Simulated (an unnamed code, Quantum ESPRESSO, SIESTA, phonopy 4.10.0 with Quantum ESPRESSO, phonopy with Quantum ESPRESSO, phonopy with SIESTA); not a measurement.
# W2CF2 (P-3m1): zone-centre modes from displaced atoms

Wanted: relaxed cell and Γ modes of W2CF2 (P-3m1), from more than one program.

Main program and level: Quantum ESPRESSO 7.5; DFT LDA, scalar-relativistic, plane waves, JTH PAW pseudopotentials (first level).

**1. The structure**

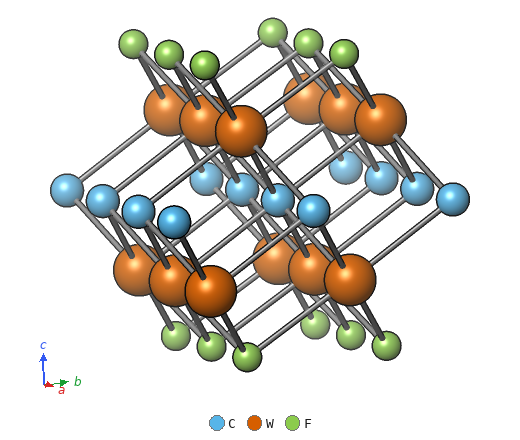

The starting structure, seen slightly off an axis (carbon blue, tungsten orange, fluorine green). 3×2×1 cells are drawn. Some periodic images of atoms are drawn too.

The cell holds 5 atoms: 1 C, 2 W and 2 F. Cell: a = 2.900 Å, b = 2.900 Å, c = 20.000 Å, α = 90.0°, β = 90.0°, γ = 120.0°. Vacuum lies along c.

As a file:

```cif
data_structure
_symmetry_space_group_name_H-M 'P 1'
_symmetry_Int_Tables_number 1
_cell_length_a 2.9000
_cell_length_b 2.9000
_cell_length_c 20.0000
_cell_angle_alpha 90.000
_cell_angle_beta 90.000
_cell_angle_gamma 120.000
_cell_volume 145.67
loop_
_atom_site_label
_atom_site_type_symbol
_atom_site_fract_x
_atom_site_fract_y
_atom_site_fract_z
_atom_site_occupancy
C1 C 0.00000 0.00000 0.50000 1
W2 W 0.33333 0.66667 0.56000 1
W3 W 0.66667 0.33333 0.44000 1
F4 F 0.66667 0.33333 0.61750 1
F5 F 0.33333 0.66667 0.38250 1
```

**2. A probe with smearing**

A cheap run with smearing and empty bands tells whether the crystal has a gap, which sets the smearing width and the k meshes later on.

This step: DFT LDA, scalar-relativistic, plane waves, PAW; PAW set soft_1 (unnamed code).

File input.yaml:

```yaml
crystal:
  lattice:
    - [2.9, 0.0, 0.0]
    - [-1.45, 2.51147, 0.0]
    - [0.0, 0.0, 20.0]
  atoms:
    - { symbol: C, position: [0.0, 0.0, 0.5] }
    - { symbol: W, position: [0.333333, 0.666667, 0.56] }
    - { symbol: W, position: [0.666667, 0.333333, 0.44] }
    - { symbol: F, position: [0.666667, 0.333333, 0.6175] }
    - { symbol: F, position: [0.333333, 0.666667, 0.3825] }
kpoints:
  mp_grid: { grid: [9, 9, 1] }
hamiltonian:
  xc: lda
  pseudopotentials: { kind: paw, paw: { folder: soft_1 }, xc_functional: pbe }
scf:
  occupations: { method: gaussian, width: 0.1 }
output:
  forces: true
  stress: true
  eigenvalues: true
```

Run with:

```bash
$ dft run input.yaml --threads 4 --pin off --max-ram 9216MiB --backend cpu --events-out ev --progress --plain --runs-dir out
```

Numbers of over 12 decimals in the logs are rounded to 6 here.

Output:

```text
Warning: the atoms were moved onto the symmetric positions of the space group found under crystal.symmetry.tolerance 1.0e-5 (fractional; no operation is sought that the atoms, as they stand in a round, miss by more than twice it, and no atom is moved by as much as it), and the run uses the moved positions. Before a round's move an operation carried an atom to 2.90e-6 Å from where it should land, the largest such dist [...]
Engine: dft, aarch64-unknown-linux-gnu
Pseudopotentials: kind: paw
Pseudopotential: C, paw, valence charge 4, recommended cutoff 420 eV (normal), soft_1/C.paw
Pseudopotential: W, paw, valence charge 14, recommended cutoff 420 eV (normal), soft_1/W.paw
Pseudopotential: F, paw, valence charge 7, recommended cutoff 420 eV (normal), soft_1/F.paw
Functional definition: SPW92
  exchange = slater_x
  correlation = pw_c
Crystal: 5 atoms, lattice volume = 145.665 Å³
Basis set: ecut = 420 eV, 2839 PW (Γ)
[...]
--- Forces (eV/Å), atoms counted from 1 ---
  atom   1  C      0.00000000     0.00000000     0.00000000
  atom   2  W     -0.00000000     0.00000000    -2.46419995
  atom   3  W      0.00000000    -0.00000000     2.46419995
  atom   4  F      0.00000000    -0.00000000     5.23467736
  atom   5  F     -0.00000000     0.00000000    -5.23467736
  max |Σ_I F_I| component: 1.78e-15 eV/Å
--- Stress (GPa, compression-positive) ---
       13.587850       0.000000       0.000000
        0.000000      13.587850       0.000000
        0.000000       0.000000      20.552625
  P = ⅓ Tr σ = 15.9094 GPa (159.094 kbar)
--- Band table (eV; the first three rows and the last of 12) ---
  k-point 0: bands = [... 19 lower, -0.1834, 2.1827, 2.4496, 2.4496, 4.9739, 4.9739, 5.0344, 5.5294, ... 1 higher]
  k-point 1: bands = [... 19 lower, -0.3727, 1.8590, 2.7505, 2.8580, 4.6627, 5.0433, 5.2038, 5.6421, ... 1 higher]
  k-point 2: bands = [... 19 lower, -0.5967, 0.8991, 3.7349, 3.8721, 4.4031, 5.3811, 5.7755, 6.1657, ... 1 higher]
  k-point 11: bands = [... 19 lower, -1.8175, 3.0488, 4.6461, 4.6461, 5.4590, 5.8617, 5.8617, 8.7811, ... 1 higher]
[key lines of the parts left out:]
SCF converged after 8 iterations
Free energy (F): -22087.701736 eV
Fermi energy:    4.974757 eV
```

The job ended after 1.1 s (4 threads of Arm Neoverse V2, shared host; peak memory 0.42 GiB; 3.6 s of CPU time).

Numbers from this step:

```yaml
gap_on_the_k_mesh: 0 eV
area_per_atom: 1.457 Å²
```

No gap opens on this mesh, so smearing is kept.

**3. Relaxing the cell, Quantum ESPRESSO LDA**

A level has its own equilibrium cell, which is sought here; levels that aren't relaxed below take the first one's cell. Plane waves with JTH PAW potentials: the basis doesn't move with the atoms and converges with the cutoff.

This step: DFT LDA, scalar-relativistic, plane waves, JTH PAW pseudopotentials (Quantum ESPRESSO 7.5).

File relax.py:

```python
import os
import numpy as np
from ase.io import read, write
from ase.calculators.espresso import Espresso, EspressoProfile
from ase.constraints import FixSymmetry
from ase.optimize import BFGS
from ase.filters import FrechetCellFilter

def calculator(label):
    return Espresso(profile=EspressoProfile(command='mpirun -n 4 pw.x -nk 4', pseudo_dir=os.path.abspath('pseudo')), directory=label,
                    pseudopotentials={'C': 'C.upf', 'W': 'W.upf', 'F': 'F.upf'}, kpts=(15, 15, 1),
                    input_data=dict(ecutwfc=68.0, ecutrho=340.0, occupations='smearing', smearing='fd', degauss=0.00735, conv_thr=1e-10,
                                    mixing_beta=0.7, electron_maxstep=200, tprnfor=True, tstress=True, disk_io='none'))

atoms = read('POSCAR')
atoms.set_constraint(FixSymmetry(atoms, symprec=1e-3))
atoms.calc = calculator('relax')
opt = BFGS(FrechetCellFilter(atoms, mask=[1, 1, 0, 0, 0, 1]), trajectory='relax.traj')
if not opt.run(fmax=0.002, steps=80):
    raise RuntimeError('relaxation not converged')
print('cell', atoms.cell.cellpar().round(4), 'volume per atom', round(atoms.get_volume() / len(atoms), 4))
```

File POSCAR:

```
C  W  F 
 1.0000000000000000
     2.8999999999999999    0.0000000000000000    0.0000000000000000
    -1.4500000000000000    2.5114700000000001    0.0000000000000000
     0.0000000000000000    0.0000000000000000   20.0000000000000000
 C   W   F  
   1   2   2
Direct
  0.0000000000000000  0.0000000000000000  0.5000000000000000
  0.3333330000000000  0.6666669999999999  0.5600000000000001
  0.6666670000000001  0.3333330000000000  0.4400000000000001
  0.6666670000000001  0.3333330000000000  0.6175000000000002
  0.3333330000000000  0.6666669999999999  0.3825000000000001
```

Run with:

```bash
$ python relax.py
```

Output:

```text
[banners, grids, parts of the stress and lines that vanish by symmetry left out]
[clock times left out]
Step          Energy          fmax
BFGS:    0   -22002.193297        5.262076
BFGS:    1   -22003.079033        3.298334
BFGS:    2   -22003.802814        1.585265
BFGS:    3   -22004.142655        0.580911
[...]
BFGS:   13   -22004.768816        0.002951
BFGS:   14   -22004.768820        0.000134
cell [  3.2494   3.2494  20.      90.      90.     120.    ] volume per atom 36.576
```

The steps of the relaxation:

| step | energy less that of the first step (eV) | largest force (eV/Å) | volume (Å³) |
| --- | --- | --- | --- |
| 1 | 0.0000 | 5.2621 | 145.67 |
| 2 | -0.8857 | 3.2983 | 147.77 |
| 3 | -1.6095 | 1.5853 | 151.34 |
| 4 | -1.9494 | 0.5809 | 155.23 |
| 5 | -1.9617 | 0.4544 | 156.05 |
| 6 | -1.9800 | 0.4883 | 156.72 |
| 7 | -2.2159 | 1.1177 | 167.15 |
| 8 | -2.3589 | 3.2875 | 179.15 |
| 9 | -2.4450 | 1.2505 | 175.43 |
| 10 | -2.5447 | 0.5101 | 178.93 |
| 11 | -2.5722 | 0.2302 | 182.83 |
| 12 | -2.5748 | 0.0487 | 182.52 |
| 13 | -2.5754 | 0.0136 | 182.74 |
| 14 | -2.5755 | 0.0030 | 182.87 |
| 15 | -2.5755 | 0.0001 | 182.88 |

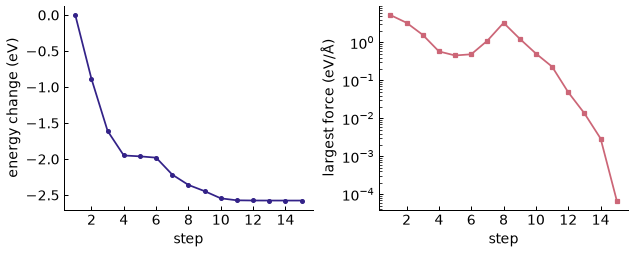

Energy and largest force along the relaxation.

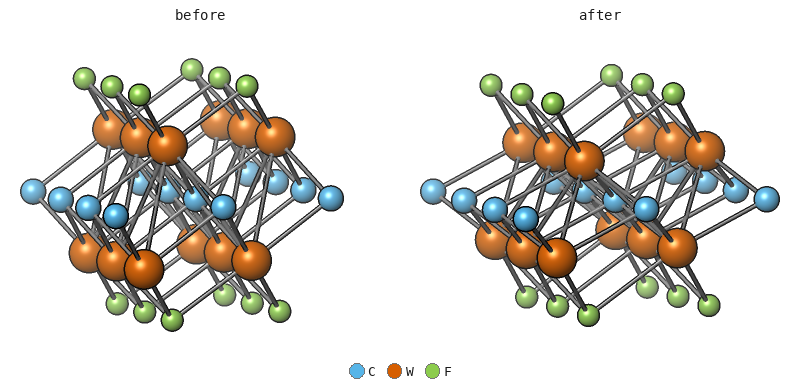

Before and after, at one scale.

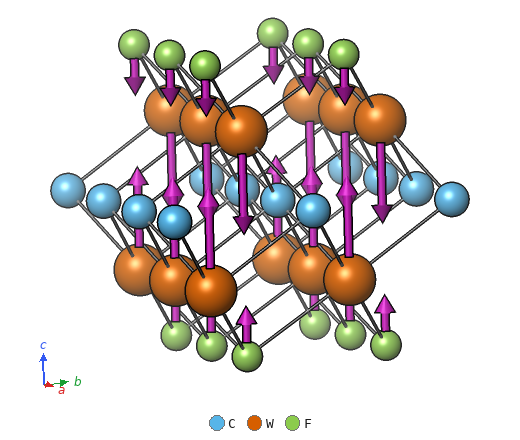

Displacements in the relaxation, exaggerated, measured against the changing cell; the longest in the cell stands for 0.28 Å. 3×2×1 cells are drawn. Some periodic images of atoms are drawn too.

| cell as run | before | after | change |
| --- | --- | --- | --- |
| a (Å) | 2.900 | 3.249 | +12.0 % |
| b (Å) | 2.900 | 3.249 | +12.0 % |

The atoms that moved most (Å, along periodic axes as changes of fractional coordinates times the final cell, across vacuum about the mean position):

| atom | dx | dy | dz | length |
| --- | --- | --- | --- | --- |
| W2 | 0.000 | 0.000 | -0.278 | 0.278 |
| W3 | 0.000 | 0.000 | 0.278 | 0.278 |
| F4 | 0.000 | 0.000 | -0.130 | 0.130 |
| F5 | 0.000 | 0.000 | 0.130 | 0.130 |

The relaxed structure:

```
CELL_PARAMETERS angstrom
3.24940 0.00000 0.00000
-1.62470 2.81406 0.00000
0.00000 0.00000 20.00000
ATOMIC_POSITIONS crystal
C 0.00000 0.00000 0.50000
W 0.33333 0.66667 0.54611
W 0.66667 0.33333 0.45389
F 0.66667 0.33333 0.61100
F 0.33333 0.66667 0.38900
```

Numbers from this step:

```yaml
area_per_atom: 1.829 Å²
```

The cutoff is raised for this step, since the stress converges more slowly than the forces and a low one would shrink the cell.

**4. Displaced cells, Quantum ESPRESSO LDA (own cell)**

At the zone centre all cells move alike, so single atoms of the unit cell are moved, by 0.02 Å along the few directions that symmetry leaves unlike.

File forces.py:

```python
import os
import numpy as np
from ase.io import read, write
from ase.calculators.espresso import Espresso, EspressoProfile
from glob import glob

def calculator(label):
    return Espresso(profile=EspressoProfile(command='mpirun -n 4 pw.x -nk 4', pseudo_dir=os.path.abspath('pseudo')), directory=label,
                    pseudopotentials={'C': 'C.upf', 'W': 'W.upf', 'F': 'F.upf'}, kpts=(15, 15, 1),
                    input_data=dict(ecutwfc=50.0, ecutrho=250.0, occupations='smearing', smearing='fd', degauss=0.00735, conv_thr=1e-10,
                                    mixing_beta=0.7, electron_maxstep=200, tprnfor=True, tstress=False, disk_io='none'))

forces = []
for name in sorted(glob('POSCAR-*')):
    atoms = read(name, format='vasp')
    atoms.calc = calculator(name.replace('POSCAR', 'disp'))
    forces.append(atoms.get_forces())
    print(name, 'energy', round(atoms.get_potential_energy(), 6), 'eV  largest force', round(float(abs(forces[-1]).max()), 5), 'eV/A', flush=True)
np.save('forces.npy', np.array(forces))
```

File POSCAR:

```
C  W  F 
 1.0000000000000000
     3.2493962753106787    0.0000000000000000    0.0000000000000000
    -1.6246981126553395    2.8140597358153379    0.0000000000000000
     0.0000000000000000    0.0000000000000000   20.0000000000000000
 C   W   F  
   1   2   2
Direct
  0.0000000000000000  0.0000000000000000  0.5000000000000000
  0.3333333333333333  0.6666666666666666  0.5461100000000000
  0.6666666666666666  0.3333333333333333  0.4538900000000000
  0.6666666666666666  0.3333333333333333  0.6110016000000000
  0.3333333333333333  0.6666666666666666  0.3889984000000000
```

File displace.py:

```python
import phonopy
from phonopy.interface.calculator import read_crystal_structure, write_supercells_with_displacements

cell, info = read_crystal_structure('POSCAR', interface_mode='vasp')
ph = phonopy.Phonopy(cell, supercell_matrix=[1, 1, 1], primitive_matrix='P')
ph.generate_displacements(distance=0.02, is_diagonal=False)
write_supercells_with_displacements('vasp', ph.supercell, ph.supercells_with_displacements)
ph.save('phonopy_disp.yaml')
print(len(ph.supercells_with_displacements), 'displaced supercells of', len(ph.supercell), 'atoms')
```

Run with:

```bash
$ python displace.py
$ python forces.py
```

Output:

```text
[banners, grids, parts of the stress and lines that vanish by symmetry left out]
POSCAR-001 energy -22004.667609 eV  largest force 0.49292 eV/A
POSCAR-002 energy -22004.670844 eV  largest force 0.16918 eV/A
[...]
POSCAR-007 energy -22004.670957 eV  largest force 0.15933 eV/A
POSCAR-008 energy -22004.670859 eV  largest force 0.1664 eV/A
```

The largest force components lie between 0.036 and 0.67 eV/Å. The forces are taken at 50 Ry, well under the cutoff of the relaxation, so they carry a larger basis error.

**5. Force constants by phonopy, Quantum ESPRESSO LDA (own cell)**

Forces over shifts give the constants, symmetry fills in the rest, and the drift of the forces is removed so that the acoustic modes vanish at Γ.

File phonons.py:

```python
import numpy as np
import phonopy

ph = phonopy.load('phonopy_disp.yaml', produce_fc=False, is_nac=False)
f = np.load('forces.npy')
ph.forces = f - f.mean(axis=1, keepdims=True)
ph.produce_force_constants()
ph.symmetrize_force_constants()
ph.run_qpoints([[0, 0, 0]])
print('THz', np.round(ph.qpoints.frequencies[0], 3))
ph.set_irreps([0, 0, 0], degeneracy_tolerance=0.05)
ph.show_irreps()
```

Run with:

```bash
$ python phonons.py
```

Output:

```text
THz [-0.    -0.     0.     3.633  3.633  4.117  4.117  6.161  6.161  7.814
 10.641 10.783 13.355 22.724 22.724]

-------------------------------
  Irreducible representations
-------------------------------
q-point: [0. 0. 0.]
Point group: -3m
Point group at q-point: -3m

Original rotation matrices:

     1         2         3         4         5         6
 --------  --------  --------  --------  --------  --------
  1  0  0  -1  0  0   0 -1  0   0  1  0  -1  1  0   1 -1  0
  0  1  0   0 -1  0   1 -1  0  -1  1  0  -1  0  0   1  0  0
  0  0  1   0  0 -1   0  0  1   0  0 -1   0  0  1   0  0 -1

     7         8         9        10        11        12
 --------  --------  --------  --------  --------  --------
  0  1  0   0 -1  0   1 -1  0  -1  1  0  -1  0  0   1  0  0
  1  0  0  -1  0  0   0 -1  0   0  1  0  -1  1  0   1 -1  0
  0  0 -1   0  0  1   0  0 -1   0  0  1   0  0 -1   0  0  1

Transformation matrix:

 1.000  0.000  0.000
 0.000  1.000  0.000
 0.000  0.000  1.000

Rotation matrices after transformation matrix:

     E         i        C3        S6        C3        S6
 --------  --------  --------  --------  --------  --------
  1  0  0  -1  0  0   0 -1  0   0  1  0  -1  1  0   1 -1  0
  0  1  0   0 -1  0   1 -1  0  -1  1  0  -1  0  0   1  0  0
  0  0  1   0  0 -1   0  0  1   0  0 -1   0  0  1   0  0 -1

    C2'       sgd       C2'       sgd       C2'       sgd
 --------  --------  --------  --------  --------  --------
  0  1  0   0 -1  0   1 -1  0  -1  1  0  -1  0  0   1  0  0
  1  0  0  -1  0  0   0 -1  0   0  1  0  -1  1  0   1 -1  0
  0  0 -1   0  0  1   0  0 -1   0  0  1   0  0 -1   0  0  1

Character table:

  1 (  -0.000): Not found. Try adjusting tolerance value in IRREPS.
    ( 3,   0.0) ( 3, 180.0) ( 0,   0.0) ( 0,   0.0) ( 0,   0.0) ( 0,   0.0)
    ( 1, 180.0) ( 1,   0.0) ( 1, 180.0) ( 1,   0.0) ( 1, 180.0) ( 1,   0.0)

  4 (   3.633): Eg
    ( 2,   0.0) ( 2,   0.0) ( 1, 180.0) ( 1, 180.0) ( 1, 180.0) ( 1, 180.0)
    ( 0,   0.0) ( 0,   0.0) ( 0,   0.0) ( 0,   0.0) ( 0,   0.0) ( 0,   0.0)

  6 (   4.117): Eu
    ( 2,   0.0) ( 2, 180.0) ( 1, 180.0) ( 1,   0.0) ( 1, 180.0) ( 1,   0.0)
    ( 0,   0.0) ( 0,   0.0) ( 0,   0.0) ( 0,   0.0) ( 0,   0.0) ( 0,   0.0)

  8 (   6.161): Eg
    ( 2,   0.0) ( 2,   0.0) ( 1, 180.0) ( 1, 180.0) ( 1, 180.0) ( 1, 180.0)
    ( 0,   0.0) ( 0,   0.0) ( 0,   0.0) ( 0,   0.0) ( 0,   0.0) ( 0,   0.0)

 10 (   7.814): A1g
    ( 1,   0.0) ( 1,   0.0) ( 1,   0.0) ( 1,   0.0) ( 1,   0.0) ( 1,   0.0)
    ( 1,   0.0) ( 1,   0.0) ( 1,   0.0) ( 1,   0.0) ( 1,   0.0) ( 1,   0.0)

 11 (  10.641): A2u
    ( 1,   0.0) ( 1, 180.0) ( 1,   0.0) ( 1, 180.0) ( 1,   0.0) ( 1, 180.0)
    ( 1, 180.0) ( 1,   0.0) ( 1, 180.0) ( 1,   0.0) ( 1, 180.0) ( 1,   0.0)

 12 (  10.783): A1g
    ( 1,   0.0) ( 1,   0.0) ( 1,   0.0) ( 1,   0.0) ( 1,   0.0) ( 1,   0.0)
    ( 1,   0.0) ( 1,   0.0) ( 1,   0.0) ( 1,   0.0) ( 1,   0.0) ( 1,   0.0)

 13 (  13.355): A2u
    ( 1,   0.0) ( 1, 180.0) ( 1,   0.0) ( 1, 180.0) ( 1,   0.0) ( 1, 180.0)
    ( 1, 180.0) ( 1,   0.0) ( 1, 180.0) ( 1,   0.0) ( 1, 180.0) ( 1,   0.0)

 14 (  22.724): Eu
    ( 2,   0.0) ( 2, 180.0) ( 1, 180.0) ( 1,   0.0) ( 1, 180.0) ( 1,   0.0)
    ( 0,   0.0) ( 0,   0.0) ( 0,   0.0) ( 0,   0.0) ( 0,   0.0) ( 0,   0.0)
```

Numbers from this step:

| Property | Result |
| --- | --- |
| highest optical zone-centre mode (no LO-TO term) | 758.0 cm⁻¹ |
| lowest optical zone-centre mode | 121.2 cm⁻¹ |

No LO-TO term; unit eigenvectors of the mass-weighted matrix. Modes at Γ, with each element's share of the kinetic energy:

| mode | frequency (cm⁻¹) | C % | W % | F % |
| --- | --- | --- | --- | --- |
| 1 | 0.0 | 3 | 88 | 9 |
| 2 | 0.0 | 3 | 88 | 9 |
| 3 | 0.0 | 3 | 88 | 9 |
| 4 | 121.2 | 0 | 62 | 38 |
| 5 | 121.2 | 0 | 62 | 38 |
| 6 | 137.3 | 0 | 9 | 91 |
| 7 | 137.3 | 0 | 9 | 91 |
| 8 | 205.5 | 0 | 38 | 62 |
| 9 | 205.5 | 0 | 38 | 62 |
| 10 | 260.6 | 0 | 78 | 22 |
| 11 | 354.9 | 2 | 11 | 87 |
| 12 | 359.7 | 0 | 22 | 78 |
| 13 | 445.5 | 95 | 1 | 4 |
| 14 | 758.0 | 97 | 3 | 0 |
| 15 | 758.0 | 97 | 3 | 0 |

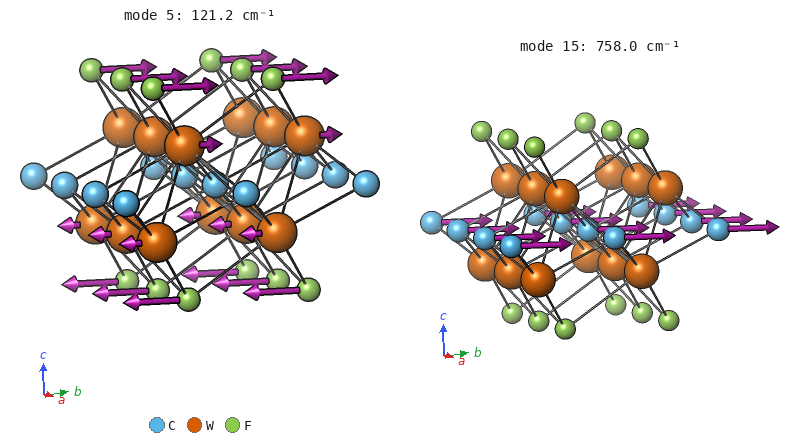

Displacement patterns of modes 5 and 15 at Γ; arrows are exaggerated. 3×2×1 cells are drawn. Some periodic images of atoms are drawn too.

The lowest optical mode at Γ lies at 121 cm⁻¹.

[end of part 1 of 2]

[Host names and launcher messages were left out of these logs when they were recorded.]

[Logs are printed without paths, hosts, clocks, repeated set-up lines and the standing remarks that a program may print on its own settings, such as how far it seeks lower states.]

[Hosts, paths, dates, database ids (printed as entryN), source tags and the programs' standing remarks are cut or masked in the printed files.]
